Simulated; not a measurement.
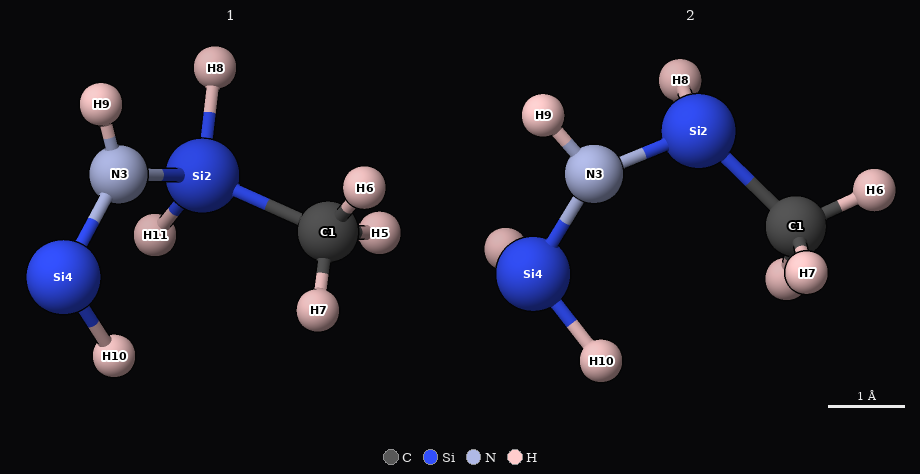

Two geometries of CH₇NSi₂ (coarse preliminary run), drawn at one scale. One is the start of a relaxation, the other its converged end. A ball-and-stick model, seen at a tilt.

Computed with an electronic-structure code, RKS PBE-D4/def2-SVP. (force threshold 0.03 eV/Å; at most 200 steps)

**Which of the two is the end point?**

Structure 1 is the relaxed one. The start comes from a force field. The largest move after the best rigid fit is that of H11, 1.54 Å. By element the largest moves are H 1.54 Å, Si 1.40 Å, C 0.27 Å, N 0.21 Å. Among the contacts that change: Si4–H11 1.522 → 3.587 Å, Si2–H11 3.342 → 1.503 Å, Si2–N3 1.575 → 1.785 Å, N3–Si4 1.640 → 1.748 Å. New bonds form: Si2–H11 (3.34 → 1.50 Å). Bonds break: Si4–H11 (1.52 → 3.59 Å). Bond angles that change, for instance: N3–Si4–H10 109.2° → 93.4°, Si4–N3–H9 111.0° → 116.1°, Si2–C1–H5 115.1° → 110.7°. Over 27 accepted moves (29 points after the start) the energy falls by 321.4 kJ/mol. Largest force component: 6.3 eV/Å at the start, 0.0086 eV/Å at the end. The line search rejected the trial steps at points 15, 22 of the run, counted from 0. The run took 61 s on 2 threads of Arm Neoverse V1, on a shared host.
